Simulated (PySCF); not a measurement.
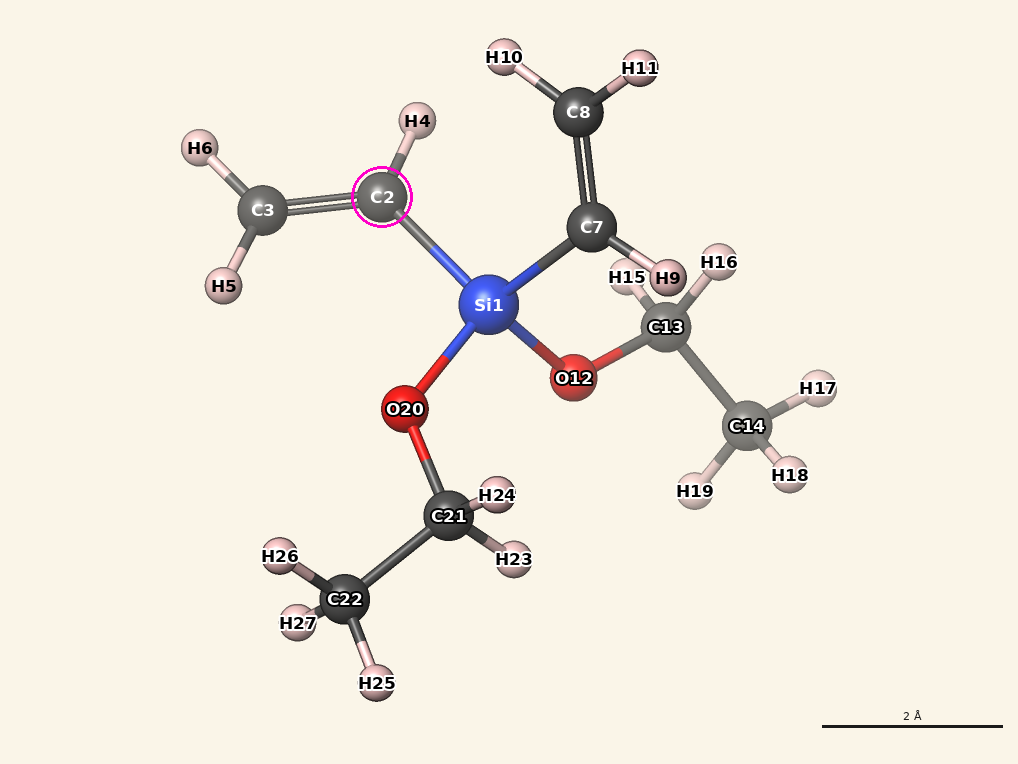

Orthographic view. Atoms fade into the background with distance from the viewer. The computed structure is the end point of a PBE0-D3(BJ)/def2-SVP optimisation. No frequency run is at hand to confirm it as a minimum.

Question: Which atoms are bonded to the circled atom?

Answer: The circled atom is C2; it is bonded to Si1, C3, H4.

Question: Which two atoms are farthest apart in space?

Answer: H17 and H26, 8.22 Å.

Question: What is the shortest path along bonds from the circled atom to H23?

Answer: C2–Si1–O20–C21–H23, 4 bonds; through space the two are 4.51 Å apart.

Question: Of C22 and H27, which is nearer the viewer?

Answer: C22; the bond to H27 points away from the viewer, so it looks shorter than its 1.10 Å.

Timing: the PBE0-D3(BJ)/def2-SVP geometry optimisation behind this (27 atoms in its input) needed 2.4 min of wall time on 2 threads of AMD EPYC 9R45, with a peak memory of 1.6 GiB. The host was shared with other jobs.
